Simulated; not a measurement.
# Si3Ag: properties of a relaxed candidate

This session takes a relaxed cell of Si3Ag and sets out to see whether it has a gap, which orbitals make up the states near it and how charge is shared.

Method: DFT PBE, scalar-relativistic, plane waves, PAW.

1 further run of the same task is left out (set aside as unsound or not needed).

### 1 The starting structure

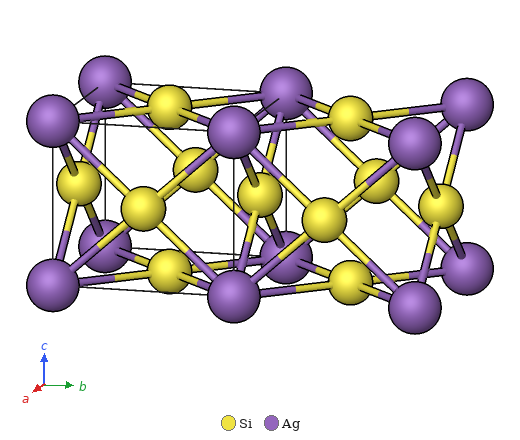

Start, viewed slightly off an axis; silicon yellow, silver purple. 1×2×1 cells are drawn. Atoms on the faces are drawn again on the opposite ones.

Coordinates:

```cif
data_structure
_symmetry_space_group_name_H-M 'P4/mmm'
_symmetry_Int_Tables_number 123
_cell_length_a 4.1783
_cell_length_b 4.1783
_cell_length_c 3.7305
_cell_angle_alpha 90.000
_cell_angle_beta 90.000
_cell_angle_gamma 90.000
_cell_volume 65.13
loop_
_atom_site_label
_atom_site_type_symbol
_atom_site_symmetry_multiplicity
_atom_site_Wyckoff_symbol
_atom_site_fract_x
_atom_site_fract_y
_atom_site_fract_z
_atom_site_occupancy
Si1 Si 2 e 0.00000 0.50000 0.50000 1
Si2 Si 1 c 0.50000 0.50000 0.00000 1
Ag1 Ag 1 a 0.00000 0.00000 0.00000 1
```

The cell was relaxed beforehand at this level, from a database cell with other species swapped in; it needn't be the stable form of this composition. At a tolerance of 0.05 Å it has space group P4/mmm (No. 123); it has 16.28 Å³/atom, an uncorrected energy of +0.55 eV/atom over the elements.

### 2 Static run: bands, density of states and charges

The input, input.yaml:

```yaml
crystal:
  lattice:
    - [4.1783220836, 0.0, 0.0]
    - [0.0, 4.1783220836, 0.0]
    - [0.0, 0.0, 3.7304708124]
  atoms:
    - { symbol: Si, position: [0.0, 0.5, 0.5] }
    - { symbol: Si, position: [0.5, 0.0, 0.5] }
    - { symbol: Si, position: [0.5, 0.5, 0.0] }
    - { symbol: Ag, position: [0.0, 0.0, 0.0] }
basis:
  ecutwfc: 420
kpoints:
  mp_grid: { grid: [12, 12, 12] }
  band_path:
    path:
      - [[0.0, 0.0, 0.0], [0.0, 0.5, 0.0], [0.5, 0.5, 0.0], [0.0, 0.0, 0.0], [0.0, 0.0, 0.5], [0.0, 0.5, 0.5], [0.5, 0.5, 0.5], [0.0, 0.0, 0.5]]
      - [[0.0, 0.5, 0.0], [0.0, 0.5, 0.5]]
      - [[0.5, 0.5, 0.0], [0.5, 0.5, 0.5]]
    npoints: 14
hamiltonian:
  xc: pbe
scf:
  occupations: { method: gaussian, width: 0.1 }
  n_extra_bands: 10
output:
  forces: true
  stress: true
  eigenvalues: true
  populations: true
  dos: { projected: true, de: 0.02, nscf_kmesh: { grid: [15, 15, 15] } }
  bader: true
  write_density: true
  write_potential: true
  elf: true
  volumetric_format: npy
```

Command:

```console
$ dft run input.yaml --threads 1 --pin off --max-ram 2560MiB --backend cpu --events-out ev --progress --plain --runs-dir out
```

Output:

```text
Warning: RAYON_NUM_THREADS=1 ignored (pool sized by the plan → 1); use --threads N
scf.n_extra_bands = 10 over 16 filled bands (N_el = 31.0): the run solves 26 bands
Engine: dft, aarch64-unknown-linux-gnu
Pseudopotentials: kind: paw
Pseudopotential: Si, paw, valence charge 4, recommended cutoff 420 eV (normal), Si.paw
Pseudopotential: Ag, paw, valence charge 19, recommended cutoff 420 eV (normal), Ag.paw
Functional definition: PBE
  parameter kappa = 0.804
  parameter beta = 0.06672455060314922
  exchange = pbe_x(kappa = kappa, mu = beta*pi^2/3)
  correlation = pbe_c(beta = beta)
Crystal: 4 atoms, lattice volume = 65.128 Å³
Basis set: ecut = 420 eV, 1261 PW (Γ), exchange–correlation on 60×60×50 points (8 copies of the dense FFT grid, shifted against one another)
Bands: 26, of which v1, the nominal top of the filled ones, is band 16 counted from 1 (15 counted from 0)
Symmetry: 16 space group operations
Space group: P4/mmm (ITA 123), of the structure as read, at distance tolerance 4.0e-5 Å
k-points: 196 of 1728
Non-local potential: Si, projectors of the file, l = 0: 2, l = 1: 2, l = 2: 2
Non-local potential: Ag, projectors of the file, l = 0: 3, l = 1: 2, l = 2: 2, l = 3: 1
PAW form: soft (Blöchl's): semilocal exchange-correlation on the pseudo side does not see the compensation charge
PAW one-centre angular grid: Si, 110 points (default); XC on 64 Gauss nodes
PAW one-centre angular grid: Ag, 590 points (default); XC on 64 Gauss nodes
Initial density: superposition of atomic densities (neutral atoms: chi_scale 0, normalization atom), corrected by the library's trained network
Initial wavefunctions: pseudopotential atomic-orbital guess
Functional: x = pbe(κ = 0.804, μ = 0.2195149727645171), c = pbe(β = 0.06672455060314922)
SCF iter   1: F=—  HF=-9495.798548 eV  |F-HF|=—  |Δ(HF+E_count)|=         —  Δρ=2.40e-3  dr2=5.19e-3  ethr=1.77e-3  ⟨swp⟩=5.6  Hψ=24015  notcnv=0  defer=174
preconditioner: auto → Kerker (q_TF=auto, 2.411 Å⁻¹)  [metal: Δε(μ)=0.010 eV  Ē_g=10.706 eV  σ=0.100 eV  W_gap=0.06  n_scr=18 (ndim 8)  ℏωp=22.1 eV  f_vac=0.000  D(μ)=1.17/eV (n_scr^D=6)]
SCF iter   2: F=—  HF=-9495.798789 eV  |F-HF|=—  |Δ(HF+E_count)|=   2.41e-4  Δρ=1.17e-3  dr2=9.71e-4  ethr=1.68e-5  ⟨swp⟩=2.3  Hψ=8365  notcnv=0  defer=276
SCF iter   3: F=—  HF=-9495.798716 eV  |F-HF|=—  |Δ(HF+E_count)|=   7.28e-5  Δρ=5.48e-4  dr2=2.99e-4  ethr=3.13e-6  ⟨swp⟩=1.2  Hψ=4787  notcnv=0  defer=276
SCF iter   4: F=—  HF=-9495.798657 eV  |F-HF|=—  |Δ(HF+E_count)|=   5.85e-5  Δρ=9.91e-5  dr2=4.85e-6  ethr=9.64e-7  ⟨swp⟩=2.6  Hψ=6297  notcnv=0  defer=276
SCF iter   5: F=—  HF=-9495.798669 eV  |F-HF|=—  |Δ(HF+E_count)|=   1.18e-5  Δρ=2.02e-5  dr2=2.12e-7  ethr=1.56e-8  ⟨swp⟩=2.2  Hψ=7037  notcnv=0  defer=276
SCF iter   6: F=-9495.798669 eV  HF=-9495.798669 eV  |F-HF|=5.33e-10  |Δ(HF+E_count)|=   4.98e-8  Δρ=3.47e-6  dr2=7.02e-9  ethr=3.23e-10  ⟨swp⟩=11.6  Hψ=31459  notcnv=0
SCF 1 converged in 6 iterations: F = -9495.798669 eV  dr2 = 7.02e-9
NSCF: frozen V_eff on 129 k-points
NSCF: frozen V_eff on 288 k-points
SCF converged after 6 iterations
Free energy (F): -9495.798669 eV
Harris-Foulkes:  -9495.798669 eV  (|F-HF|=5.33e-10)
Internal energy: -9495.792777 eV  (E = F + TS)
E sigma→0 (E₀):  -9495.795723 eV
Entropy (-TS):   -0.005892 eV (-1.473 meV/atom)
Fermi energy:    11.723193 eV
--- Per-component energies (eV) ---
  E_band       = -281.380542
  E_kinetic    = 644.106398
  E_local      = -3431.422171  (includes V_loc(G=0)·N_el)
  E_nonlocal   = 156.246865
  E_hartree    = 1570.385478
  E_xc         = -351.075504
  E_vxc        = -375.862733  (∫ρ·V_xc dr)
  E_paw        = -5437.057918  (= ΣΔE_a)
  E_vpaw       = -415.220522  (= ΣTr[D̂ρ^β])
  E_aug_tail   = 0.000334  (compensation charges beyond the density's cutoff)
  E_ewald      = -2646.976258
  E_smearing   = -0.005892  (= −TS)
  E_closure    = -0.000000  (closes the sum)
  Σ components = -9495.798669   (vs F -9495.798669, Δ=0.00e0)
--- Forces (eV/Å), atoms counted from 1 ---
  atom   1  Si     0.00000000    -0.00000000     0.00000000
  atom   2  Si    -0.00000000    -0.00000000     0.00000000
  atom   3  Si    -0.00000000    -0.00000000     0.00000000
  atom   4  Ag     0.00000000     0.00000000     0.00000000
  max |Σ_I F_I| component: 2.96e-31 eV/Å
--- Stress (GPa, compression-positive) ---
        0.013855       0.000000       0.000000
        0.000000       0.013855       0.000000
        0.000000       0.000000       0.011376
  P = ⅓ Tr σ = 0.0130 GPa (0.130 kbar)
--- Band table (eV; the first three rows and the last of 196) ---
  k-point 0: bands = ["-81.0951", "-44.5737", "-44.5677", "-44.5677", "-1.0102", "4.6509", "5.3161", "6.4011", "6.4200", "6.4200", "7.2598", "7.2598", "8.7764", "9.0215", "9.1598", "11.7942", "14.0447", "14.0447", "14.7224", "17.5241", "17.5241", "17.5378", "17.5848", "18.5995", "18.5995", "19.0263"]
  k-point 1: bands = ["-81.0950", "-44.5739", "-44.5677", "-44.5677", "-0.9376", "4.6982", "5.2601", "6.2944", "6.2944", "6.4064", "7.4426", "7.4426", "8.1219", "8.9764", "9.3942", "12.4818", "14.0841", "14.0841", "14.4712", "16.5584", "16.5584", "17.0526", "17.6075", "19.1079", "19.7272", "19.7272"]
  k-point 2: bands = ["-81.0950", "-44.5745", "-44.5677", "-44.5677", "-0.7206", "4.8354", "4.9876", "6.0657", "6.0657", "6.4211", "7.3285", "7.8471", "7.8471", "8.8396", "9.6109", "13.9162", "13.9508", "14.0403", "14.0403", "15.5544", "15.5544", "16.0141", "17.6732", "19.2389", "21.3622", "21.3622"]
  k-point 195: bands = ["-81.0950", "-44.5768", "-44.5681", "-44.5681", "3.4548", "3.4548", "3.7114", "5.4868", "6.5510", "6.5510", "6.6170", "6.8143", "6.8949", "7.8337", "8.1846", "8.1846", "9.8717", "17.9790", "18.0823", "19.2549", "19.2549", "19.9418", "20.9537", "21.7915", "21.7915", "22.5077"]
--- Löwdin populations: 4 sites ---
  site symbol       q [e]
     0     Si      4.1333
     1     Si      4.1333
     2     Si      4.0737
     3     Ag     18.3276
  spilling = 0.010709 (of n_electrons = 31.000000)
--- Bader charges: 4 sites ---
  site symbol  charge [e]  shift [e]
     0     Si      0.0662     0.0001
     1     Si      0.0662     0.0001
     2     Si      0.0022     0.0000
     3     Ag     -0.1347     0.0002
  estimated error of the sums over rays = 7.4e-4 e
```

Run time: 53 s. Hardware: 1 thread of Arm Neoverse V2, shared host; peak memory 0.56 GiB.

By site:

```
atom  Löwdin electrons  Bader charge (e)  Bader volume (Å³)
 Si1              4.13             +0.07               16.0
 Si2              4.13             +0.07               16.0
 Si3              4.07             +0.00               16.3
 Ag4             18.33             -0.13               16.8
```

The Löwdin counts miss 0.33 of the 31 electrons, which the atomic orbitals do not span, so they are no charges.

From bands.tsv, the levels nearest the Fermi level at the path's corners, in eV from the Fermi level:

| point | band 13 | band 14 | band 15 | band 16 | band 17 | band 18 | band 19 | band 20 |
| --- | --- | --- | --- | --- | --- | --- | --- | --- |
| Γ | -2.95 | -2.70 | -2.56 | 0.07 | 2.32 | 2.32 | 3.00 | 5.80 |
| X | -1.76 | -1.64 | -0.61 | -0.25 | 0.31 | 0.50 | 2.32 | 5.63 |
| M | -4.47 | 0.08 | 1.35 | 1.80 | 1.80 | 1.97 | 1.97 | 4.56 |
| Γ | -2.95 | -2.70 | -2.56 | 0.07 | 2.32 | 2.32 | 3.00 | 5.80 |
| Z | -1.35 | -1.35 | -1.11 | -1.11 | -0.38 | 0.18 | 0.82 | 4.88 |
| R | -4.29 | -0.89 | -0.26 | 0.27 | 0.43 | 0.76 | 1.55 | 3.13 |
| A | -4.83 | -3.89 | -3.54 | -3.54 | -1.85 | 6.26 | 6.36 | 7.53 |
| Z | -1.35 | -1.35 | -1.11 | -1.11 | -0.38 | 0.18 | 0.82 | 4.88 |
| X | -1.76 | -1.64 | -0.61 | -0.25 | 0.31 | 0.50 | 2.32 | 5.63 |
| R | -4.29 | -0.89 | -0.26 | 0.27 | 0.43 | 0.76 | 1.55 | 3.13 |
| M | -4.47 | 0.08 | 1.35 | 1.80 | 1.80 | 1.97 | 1.97 | 4.56 |
| A | -4.83 | -3.89 | -3.54 | -3.54 | -1.85 | 6.26 | 6.36 | 7.53 |

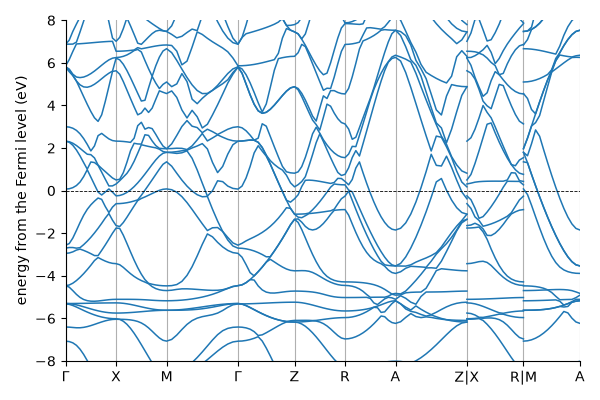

Bands along the path. Deeper bands lie below the window drawn.

Counts of states by energy window (eV from the Fermi level), total and by projection:

| from | to | total | Si 3s | Si 3p | Ag 4d |
| --- | --- | --- | --- | --- | --- |
| -8 | -7 | 1.37 | 0.58 | 0.37 | 0.39 |
| -7 | -6 | 2.21 | 0.21 | 0.64 | 1.30 |
| -6 | -5 | 5.45 | 0.04 | 0.97 | 4.40 |
| -5 | -4 | 3.07 | 0.17 | 0.73 | 2.07 |
| -4 | -3 | 2.04 | 0.54 | 0.70 | 0.70 |
| -3 | -2 | 1.79 | 0.47 | 0.91 | 0.29 |
| -2 | -1 | 1.56 | 0.34 | 0.93 | 0.15 |
| -1 | 0 | 1.62 | 0.32 | 1.00 | 0.11 |
| 0 | 1 | 1.81 | 0.31 | 1.12 | 0.09 |
| 1 | 2 | 1.85 | 0.21 | 1.21 | 0.07 |
| 2 | 3 | 2.09 | 0.20 | 1.40 | 0.05 |
| 3 | 4 | 2.00 | 0.15 | 1.28 | 0.03 |
| 4 | 5 | 2.13 | 0.11 | 1.35 | 0.02 |
| 5 | 6 | 2.16 | 0.06 | 1.35 | 0.02 |

A further 12 or so states lie below the table's range.

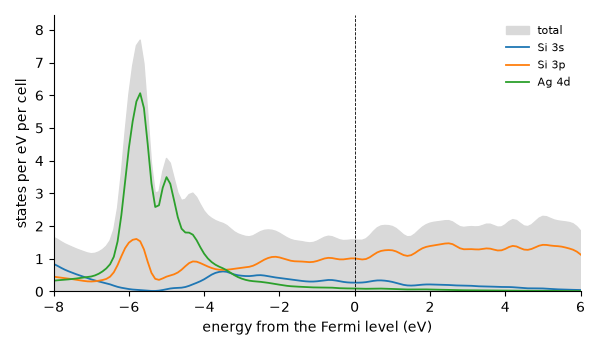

Total and projected density of states, smoothed over about 0.40 eV.

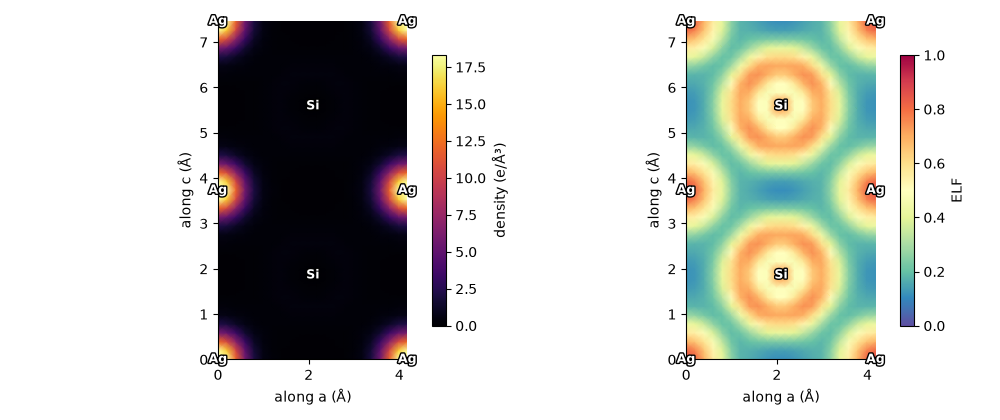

Density (left) and ELF (right) in a lattice plane of the grid's cell (edges 4.18 and 3.73 Å, at 0.000 of the third edge), which holds Si and Ag. Only atoms in the plane are labelled; the density scale stops at 18.31 e/Å³. Both are smooth fields of the valence electrons: close to the nuclei they are not physical.

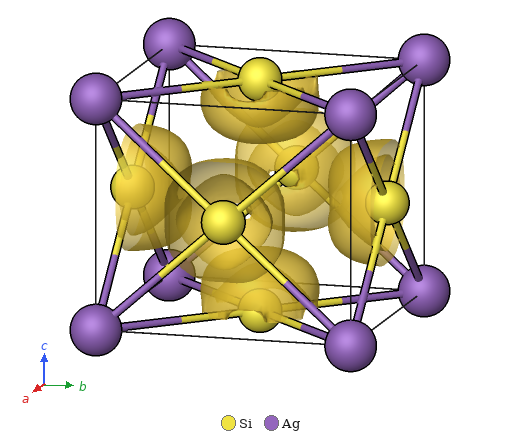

Surface of ELF = 0.68, drawn in one cell.

Outside the cores ELF peaks at 0.75 on the Si–Si line, 0.9 Å from Si; 0.74 in the shell around Si, 0.9 Å from Si.

### 3 Variant: dispersion d3bj

The input, input.yaml:

```yaml
crystal:
  lattice:
    - [4.1783220836, 0.0, 0.0]
    - [0.0, 4.1783220836, 0.0]
    - [0.0, 0.0, 3.7304708124]
  atoms:
    - { symbol: Si, position: [0.0, 0.5, 0.5] }
    - { symbol: Si, position: [0.5, 0.0, 0.5] }
    - { symbol: Si, position: [0.5, 0.5, 0.0] }
    - { symbol: Ag, position: [0.0, 0.0, 0.0] }
basis:
  ecutwfc: 420
kpoints:
  mp_grid: { grid: [12, 12, 12] }
hamiltonian:
  xc: pbe
  dispersion: d3bj
scf:
  occupations: { method: gaussian, width: 0.1 }
output:
  forces: true
  eigenvalues: true
  stress: true
```

Command:

```console
$ dft run input.yaml --threads 1 --pin off --max-ram 2560MiB --backend cpu --events-out ev --progress --plain --runs-dir out
```

Output:

```text
Warning: RAYON_NUM_THREADS=1 ignored (pool sized by the plan → 1); use --threads N
[... 9 set-up lines as earlier in the session ...]
Crystal: 4 atoms, lattice volume = 65.128 Å³
Basis set: ecut = 420 eV, 1261 PW (Γ), exchange–correlation on 60×60×50 points (8 copies of the dense FFT grid, shifted against one another)
Bands: 20, of which v1, the nominal top of the filled ones, is band 16 counted from 1 (15 counted from 0)
[... 2 set-up lines as earlier in the session ...]
k-points: 196 of 1728
[... 8 set-up lines as earlier in the session ...]
SCF iter   1: F=—  HF=-9497.527958 eV  |F-HF|=—  |Δ(HF+E_count)|=         —  Δρ=2.39e-3  dr2=5.15e-3  ethr=1.77e-3  ⟨swp⟩=5.6  Hψ=18719  notcnv=0
preconditioner: auto → Kerker (q_TF=auto, 2.411 Å⁻¹)  [metal: Δε(μ)=0.010 eV  Ē_g=7.753 eV  σ=0.100 eV  W_gap=0.06  n_scr=18 (ndim 8)  ℏωp=22.1 eV  f_vac=0.000  D(μ)=1.17/eV (n_scr^D=6)]
SCF iter   2: F=—  HF=-9497.528434 eV  |F-HF|=—  |Δ(HF+E_count)|=   4.76e-4  Δρ=1.17e-3  dr2=9.76e-4  ethr=1.66e-5  ⟨swp⟩=2.2  Hψ=7069  notcnv=0
SCF iter   3: F=—  HF=-9497.528361 eV  |F-HF|=—  |Δ(HF+E_count)|=   7.28e-5  Δρ=5.39e-4  dr2=2.92e-4  ethr=3.15e-6  ⟨swp⟩=1.5  Hψ=5118  notcnv=0
SCF iter   4: F=—  HF=-9497.528303 eV  |F-HF|=—  |Δ(HF+E_count)|=   5.82e-5  Δρ=9.92e-5  dr2=4.84e-6  ethr=9.42e-7  ⟨swp⟩=2.6  Hψ=5830  notcnv=0
SCF iter   5: F=—  HF=-9497.528313 eV  |F-HF|=—  |Δ(HF+E_count)|=   1.05e-5  Δρ=1.88e-5  dr2=1.81e-7  ethr=1.56e-8  ⟨swp⟩=2.4  Hψ=6591  notcnv=0
SCF iter   6: F=-9497.528313 eV  HF=-9497.528313 eV  |F-HF|=4.78e-10  |Δ(HF+E_count)|=   4.83e-8  Δρ=3.28e-6  dr2=6.20e-9  ethr=3.23e-10  ⟨swp⟩=5.5  Hψ=15878  notcnv=0
SCF 1 converged in 6 iterations: F = -9497.528313 eV  dr2 = 6.20e-9
SCF converged after 6 iterations
Free energy (F): -9497.528313 eV
Harris-Foulkes:  -9497.528313 eV  (|F-HF|=4.78e-10)
Internal energy: -9497.522421 eV  (E = F + TS)
E sigma→0 (E₀):  -9497.525367 eV
Entropy (-TS):   -0.005892 eV (-1.473 meV/atom)
Fermi energy:    11.723193 eV
--- Per-component energies (eV) ---
  E_band       = -281.380626
  E_kinetic    = 644.106417
  E_local      = -3431.422429  (includes V_loc(G=0)·N_el)
  E_nonlocal   = 156.246896
  E_hartree    = 1570.385713
  E_xc         = -351.075500
  E_vxc        = -375.862728  (∫ρ·V_xc dr)
  E_paw        = -5437.057950  (= ΣΔE_a)
  E_vpaw       = -415.220534  (= ΣTr[D̂ρ^β])
  E_aug_tail   = 0.000334  (compensation charges beyond the density's cutoff)
  E_ewald      = -2646.976258
  E_disp       = -1.729644  (pairwise vdW)
  E_smearing   = -0.005892  (= −TS)
  E_closure    = 0.000000  (closes the sum)
  Σ components = -9497.528313   (vs F -9497.528313, Δ=0.00e0)
--- Forces (eV/Å), atoms counted from 1 ---
  atom   1  Si     0.00000000     0.00000000     0.00000000
  atom   2  Si    -0.00000000     0.00000000     0.00000000
  atom   3  Si     0.00000000     0.00000000     0.00000000
  atom   4  Ag    -0.00000000     0.00000000     0.00000000
  max |Σ_I F_I| component: 3.70e-30 eV/Å
--- Stress (GPa, compression-positive) ---
       -4.358495       0.000000       0.000000
        0.000000      -4.358495       0.000000
        0.000000       0.000000      -4.335335
  P = ⅓ Tr σ = -4.3508 GPa (-43.508 kbar)
--- Band table (eV; the first three rows and the last of 196) ---
  k-point 0: bands = ["-81.0951", "-44.5737", "-44.5677", "-44.5677", "-1.0102", "4.6509", "5.3161", "6.4011", "6.4200", "6.4200", "7.2598", "7.2598", "8.7764", "9.0215", "9.1598", "11.7942", "14.0447", "14.0447", "14.7224", "17.5241"]
  k-point 1: bands = ["-81.0951", "-44.5739", "-44.5677", "-44.5677", "-0.9376", "4.6982", "5.2601", "6.2944", "6.2944", "6.4064", "7.4426", "7.4426", "8.1219", "8.9764", "9.3942", "12.4818", "14.0841", "14.0841", "14.4712", "16.5584"]
  k-point 2: bands = ["-81.0950", "-44.5745", "-44.5677", "-44.5677", "-0.7206", "4.8354", "4.9876", "6.0657", "6.0657", "6.4211", "7.3285", "7.8471", "7.8471", "8.8396", "9.6109", "13.9162", "13.9508", "14.0403", "14.0403", "15.5544"]
  k-point 195: bands = ["-81.0950", "-44.5768", "-44.5681", "-44.5681", "3.4548", "3.4548", "3.7114", "5.4868", "6.5510", "6.5510", "6.6170", "6.8143", "6.8949", "7.8337", "8.1846", "8.1846", "9.8717", "17.9790", "18.0823", "19.2549"]
```

Wall time 11 s (1 thread of Arm Neoverse V2, shared host); peak memory 0.46 GiB.

```
    run     ending                                     energy change  pressure (GPa)  gap (eV)  force (eV/Å)  cycles  time
 step 2  converged                                                 0             0.0      0.00          0.00       6  53 s
variant  converged  -432.4 meV/atom (offset of the dispersion model)            -4.4      0.00          0.00       6  11 s
```

Changing the dispersion term moves the energy by -432.4 meV/atom, and the pressure goes from 0.0 to -4.4 GPa. The dispersion term adds attraction between atoms and pulls the pressure down.

### 4 Results

| quantity | value |
| --- | --- |
| gap | none (metal) |
| states at the Fermi level | 1.59 per eV per cell |
| Bader charges | Si +0.00 to +0.07, Ag -0.13 e |

What this shows: It comes out metallic. Of the projected weight within 0.25 eV of the Fermi level, the largest part is Si 3p (69 %) and Si 3s (19 %). Bader charges reach 0.1 e, so charge transfer in this metal is small.
